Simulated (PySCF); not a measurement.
# C4H8OSSi: what the fields show

Input

```
{"job": {"kind": "nmr", "xc": "PBE0", "basis": "pcSseg-1", "pop": false}, "charge": 0, "multiplicity": 1}
C      2.107188     0.835367     0.363027
C      2.098587    -0.442133     0.018311
Si     0.599963    -1.567946    -0.144751
O     -0.483458    -0.183771    -0.933368
C     -1.312754     0.083529    -0.023419
C     -2.363726     1.119761    -0.207945
S     -1.154846    -0.823589     1.364577
H      1.197862     1.376133     0.575808
H      3.019252     1.405659     0.451200
H      3.040829    -0.936037    -0.174910
H      0.284570    -2.316576    -1.360805
H      0.876490    -2.645430     0.834581
H     -3.307963     0.628248    -0.445489
H     -2.097383     1.783145    -1.028201
H     -2.504613     1.683641     0.711383
```

Command:

```sh
OMP_NUM_THREADS=1 python ens_run.py task.json out
```

Geometry: GFN2-xTB.

All numbers below come from PySCF, PBE0/pcSseg-1, SCF density, gas phase, non-relativistic.

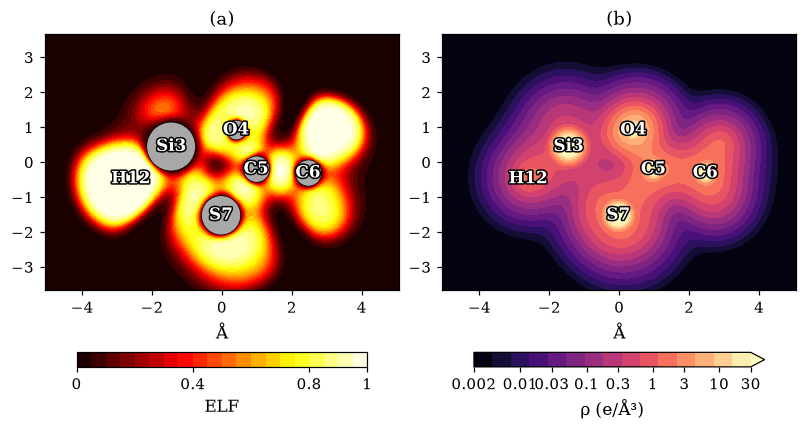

Figure 1. (a) ELF; (b) total electron density on the plane of atoms O4, C5 and S7. Grey discs cover the atomic cores in the ELF map.

Question: Interpret the plot.

Answer:
- The plane passes through Si, O, C, S and H nuclei.
- C–O (1.26 Å): the density is about 2.9 e/Å³ at the midpoint; the ELF peaks at about 0.85 between the atoms: a polar covalent bond.
- C–S (1.67 Å): ρ is about 1.6 e/Å³ halfway; the ELF peaks at about 0.90 between the atoms: localised, covalent bonding.
- Si–O (1.93 Å): the density is about 0.63 e/Å³ at the midpoint; the ELF peaks at about 0.90 in the valence shell of O, 0.6 Å from its nucleus, and is about 0.65 at the midpoint.
- Si–S (2.43 Å): ρ is about 0.49 e/Å³ halfway, with its minimum of 0.39 e/Å³ about 0.9 Å from Si; the ELF peaks at about 0.90 between the atoms: a shared electron pair.
- The ELF also peaks beside S7 and O4, away from the bonds: lone-pair regions.

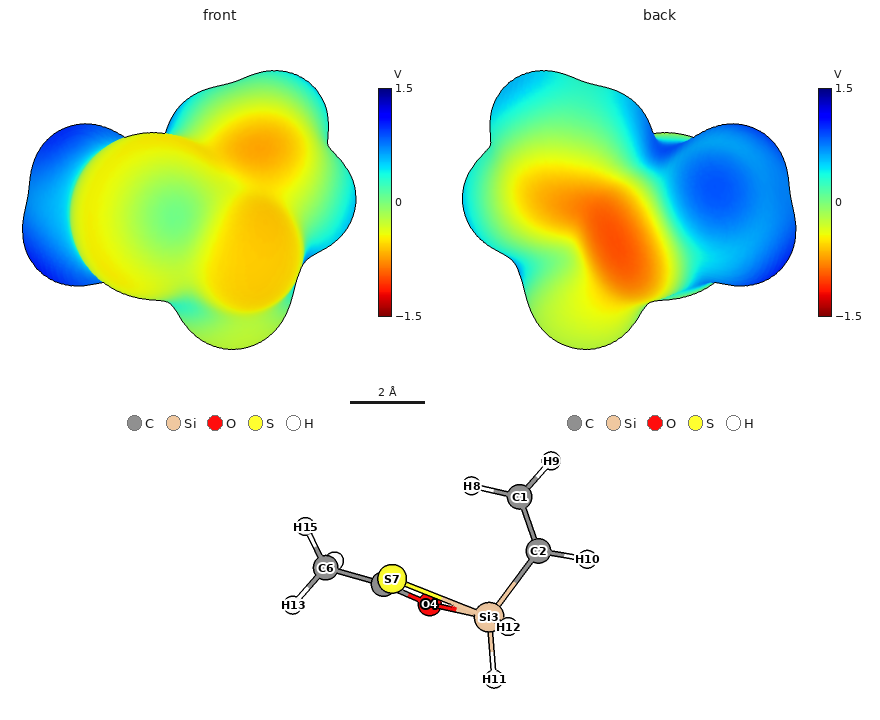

Figure 2. The molecular electrostatic potential painted on the density surface at 0.001 e/bohr³, seen from the front and from behind; the colour scale runs from red (negative) to blue (positive). The bare structure is drawn below in the same view.

Question: Which sites attract a positive test charge, and which a negative one?

Answer: A positive charge is drawn to the negative regions and a negative charge to the positive ones. The most negative region (about −0.9 V) lies over O4, the most positive (about +1.0 V) over H13 and H15.

Question: How polar is the molecule by this calculation?

Answer: Its dipole moment is 2.47 D.

The PBE0/pcSseg-1 NMR shielding run behind this (15 atoms in its input) took 41 s (wall time) on one thread of Arm Neoverse N1, with a peak memory of 0.82 GiB. The host was shared, so the time is rough.
